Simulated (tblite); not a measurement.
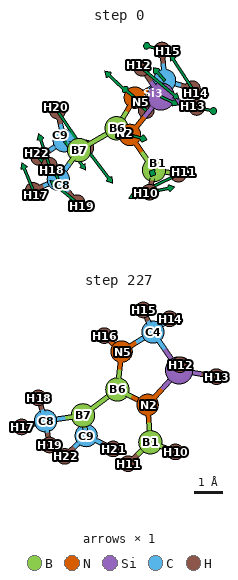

The structure of C$_{3}$H$_{13}$B$_{3}$N$_{2}$Si before (top) and after (bottom) a relaxation, at one scale. The green arrows give the displacements, at their true length.

A ball-and-stick model, seen from a free direction.

Method: GFN2-xTB geometry optimisation, gas phase in tblite 0.8.0. 

Question: What changed between the two?

Answer: The largest move after the best rigid fit is that of H16, 2.30 Å. Largest moves by element: H 2.30 Å, C 1.34 Å, N 0.90 Å, Si 0.82 Å, B 0.39 Å. Near-neighbour distances that change, for instance: N5–B6 1.544 → 1.391 Å, B1–N2 1.531 → 1.402 Å, Si3–C4 1.834 → 1.911 Å, N2–B6 1.536 → 1.481 Å. Among the angles between lasting bonds that change: B1–N2–Si3 106.7° → 124.6°, B6–N5–H16 107.5° → 124.8°, B1–N2–B6 108.0° → 124.0°. Among other motions, torsion angles change about B6–B7 by about 90°, B7–C8 by about 30°. After 227 geometry steps the energy has fallen by 58.1 kcal/mol.

Run time: the GFN2-xTB geometry optimisation behind this (22 atoms in its input) took 1.7 s of wall time on one thread of Intel Xeon 6975P-C, with a peak memory of 0.18 GiB. The host was shared with other jobs, which can slow a run.
